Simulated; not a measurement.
**ClH3Si···CH6Si: density, localisation and related maps**

```yaml
atoms:
  - { symbol: Si, position_ang: [-0.1051, 1.9097, 1.6878] }
  - { symbol: C, position_ang: [-0.2550, -0.5831, -1.7606] }
  - { symbol: H, position_ang: [-0.1743, 0.9868, 2.8420] }
  - { symbol: H, position_ang: [-1.1769, 1.6115, 0.7109] }
  - { symbol: H, position_ang: [-0.1985, 3.3168, 2.1409] }
  - { symbol: Si, position_ang: [0.2187, -1.7215, -0.3551] }
  - { symbol: Cl, position_ang: [1.7117, 1.6635, 0.7558] }
  - { symbol: H, position_ang: [-0.2240, -1.1621, 0.9525] }
  - { symbol: H, position_ang: [-0.4311, -3.0511, -0.5181] }
  - { symbol: H, position_ang: [1.6905, -1.9235, -0.3000] }
  - { symbol: H, position_ang: [-1.3351, -0.4224, -1.7833] }
  - { symbol: H, position_ang: [0.2351, 0.3866, -1.6527] }
  - { symbol: H, position_ang: [0.0441, -1.0113, -2.7199] }
```

The product side of a reaction path; geometry: PBE0-D4/def2-TZVP.

The calculation used RKS PBE0-D4/def2-TZVPP.

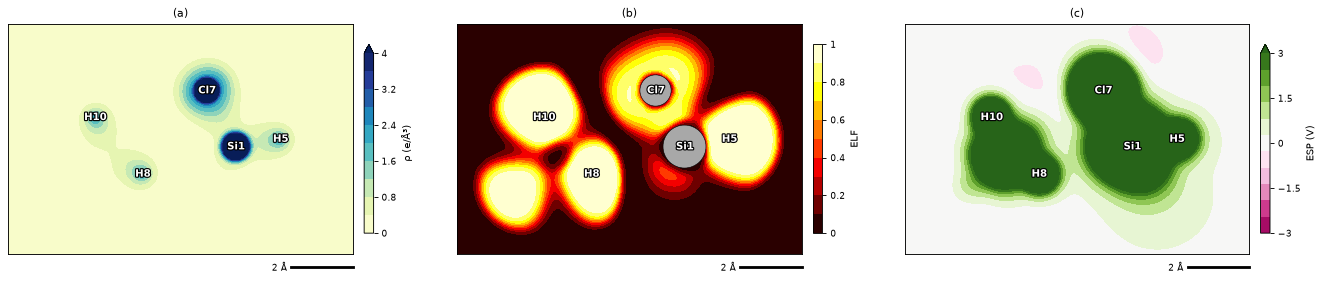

Figure 1. (a) total electron density; (b) electron localisation function; (c) electrostatic potential on the plane of atoms H5, Si1 and Cl7. Grey discs cover the atomic cores in the ELF map.

What does the map show?

The section cuts through Si, H and Cl sites.
Si1···H8 (3.16 Å): the density falls to about 0.03 e/Å³ on the way; the ELF dips to about 0 between them; a weak contact between the two molecules.
Si–Cl (2.06 Å): ρ at the midpoint is about 0.9 e/Å³; the ELF peaks at about 0.85 between the atoms; a shared but strongly polarised pair.
Si–H (1.48 Å): ρ at the midpoint is about 0.84 e/Å³; the ELF climbs to about 1 towards the hydrogen, as it does in any bond to H.
The ELF also peaks beside Cl7, away from the bonds: lone-pair regions.
Outside the dense part of the complex the potential is most negative (−0.4 V) near Cl7.

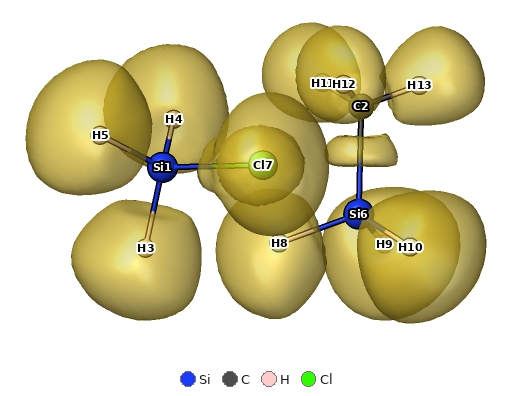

Figure 2. Isosurface of the ELF at 0.8 (yellow), seen at a tilt. Only the valence region is drawn (cores and ρ < 0.01 e/Å³ removed).

Identify the bonds, lone pairs and shells in this picture.

At this value the surface marks out one region between bonded C–Si atoms (shared pairs), nine regions around hydrogen nuclei and one region on Cl in which the atom's valence shell and bonds are merged.


 C–Si (1.87 Å): the ELF peaks at about 0.95 between the atoms; a covalent bond.

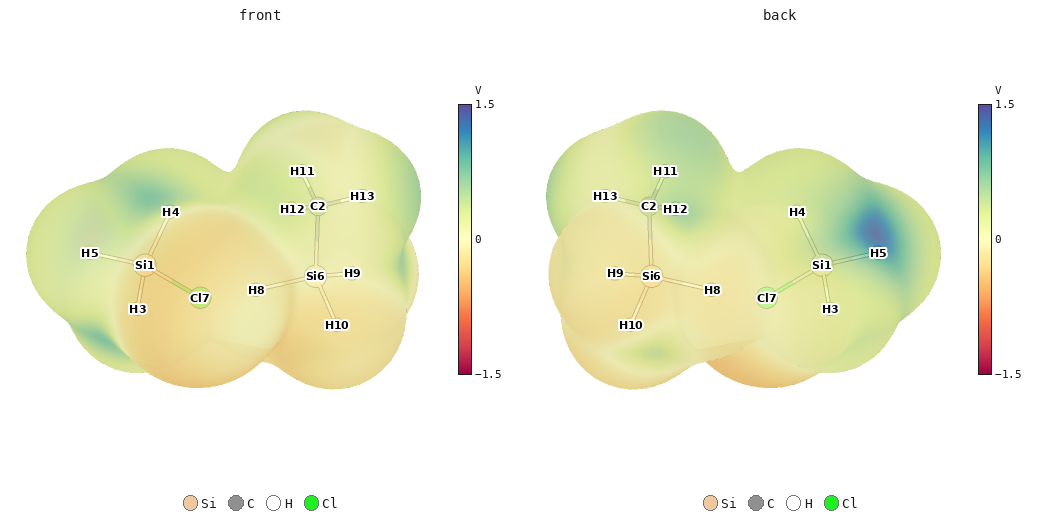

Figure 3. The electrostatic potential painted on the density surface at 0.001 e/bohr³, seen from the front and from behind; red is negative and blue positive.

Describe the electrostatic potential map.

The most negative region (about −0.4 V, or −9 kcal/mol for a unit charge) lies over Cl7, the most positive (about +1.2 V, or +28 kcal/mol for a unit charge) over Si1.

Time and hardware: the PBE0-D4/def2-TZVPP run behind this (13 atoms in its input) took 1.8 s of wall time on 8 threads of Arm Neoverse V2. The command was `dft run in.yaml --threads 8 --pin off --events-out ev --progress --plain --max-ram 19148MiB`. The host was shared, and the program was a development build.
